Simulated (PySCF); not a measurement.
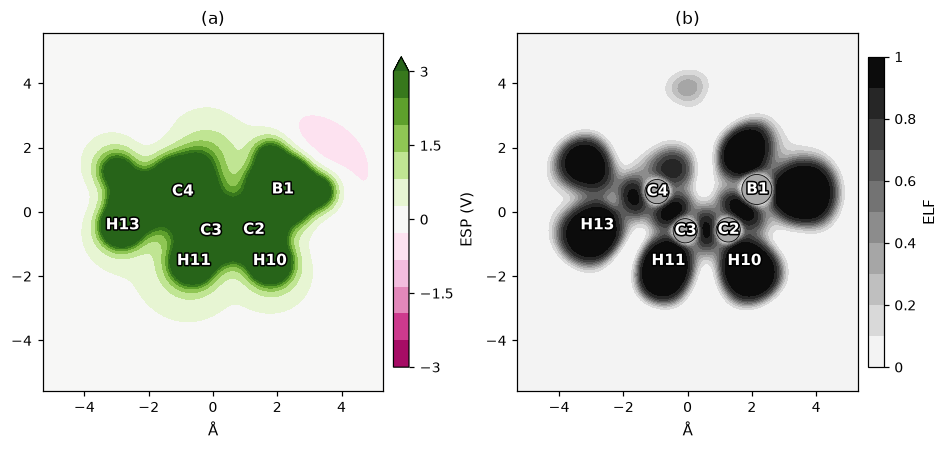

Figure. C4H11BGeO. (a) molecular electrostatic potential; (b) electron localisation function on the plane of atoms B1, C2 and C3. Grey discs cover the atomic cores in the ELF map.

Geometry: GFN2-xTB.

Theory: B3LYP/def2-SVPD, SCF density, gas phase in PySCF 2.14.0.

The calculation's input:

```
{"job": {"kind": "uv", "xc": "B3LYP", "basis": "def2-SVPD", "nstates": 8, "ntriplets": 3}, "charge": 0, "multiplicity": 1}
B     -1.297085     1.860240     0.619024
C     -1.677352     0.864781    -0.493398
C     -1.116621    -0.330286    -0.716191
C      0.017875    -0.901705     0.084767
C      0.086823    -2.417850    -0.052582
O      1.250620    -0.365628    -0.390750
Ge     2.009583     1.116041     0.104393
H     -0.865143     1.498110     1.647272
H     -1.480680     3.003273     0.447331
H     -2.433261     1.169711    -1.212013
H     -1.409425    -0.930487    -1.570625
H     -0.116906    -0.637714     1.141895
H      0.273152    -2.685478    -1.090025
H      0.899575    -2.807923     0.554716
H     -0.849444    -2.863482     0.274270
H      3.263530     1.025094    -0.695978
H      2.263927     1.096302     1.587982
H      1.172072     2.313318    -0.251743
```

Command:

```sh
OMP_NUM_THREADS=1 python probes_run.py task.json out
```

> Describe what can be read from this map.

The plane passes through B, C and H nuclei. C–C (1.34 Å): the ELF peaks at about 0.95 between the atoms (a short, multiple covalent bond). C–B (1.54 Å): the ELF peaks at about 1 between the atoms; a shared electron pair. C–H (1.08 Å): the ELF climbs to about 1 towards the hydrogen, as it does in any bond to H (an ordinary covalent bond to hydrogen). C–C (1.50 Å): the ELF peaks at about 0.95 between the atoms (a covalent bond). Outside the dense part of the molecule the potential is most negative (−0.4 V) near H9, which lies off the plane.

The TDDFT B3LYP/def2-SVPD run behind this (18 atoms in its input) took 2.1 min on one thread of Arm Neoverse N1, with a peak memory of 0.97 GiB. The host was shared with other jobs, which can slow a run.
